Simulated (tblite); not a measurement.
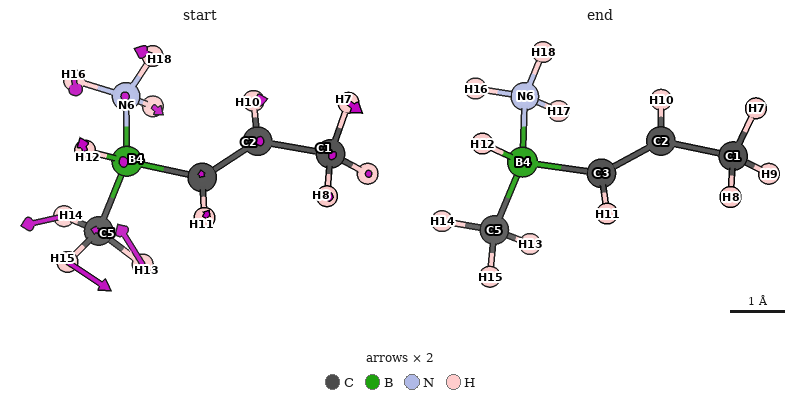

The structure of C₄H₁₂BN before (left) and after (right) a relaxation, at one scale. The purple arrows give the displacements, magnified 2 times.

Style: ball-and-stick. Shown at a tilt.

Method: GFN2-xTB geometry optimisation, gas phase in tblite. 

What changed between the two?

Answer. After 63 geometry steps the energy has fallen by 13.8 kcal/mol. The atom that moves furthest after the best rigid fit is H13 (0.64 Å). Largest moves by element: H 0.64 Å, B 0.13 Å, C 0.10 Å, N 0.09 Å. Some distances before and after: B4–N6 1.519 → 1.651 Å, C5–H14 1.128 → 1.091 Å, N6–H16 1.050 → 1.013 Å, B4–C5 1.592 → 1.627 Å. Among the angles between lasting bonds that change: C2–C3–B4 118.2° → 129.4°, C2–C3–H11 124.7° → 115.6°, C5–B4–H12 104.7° → 113.4°. Among other motions, groups turn about B4–C5 by about 35°. The run took 0.53 s on 1 thread of Arm Neoverse N1, on a shared host.
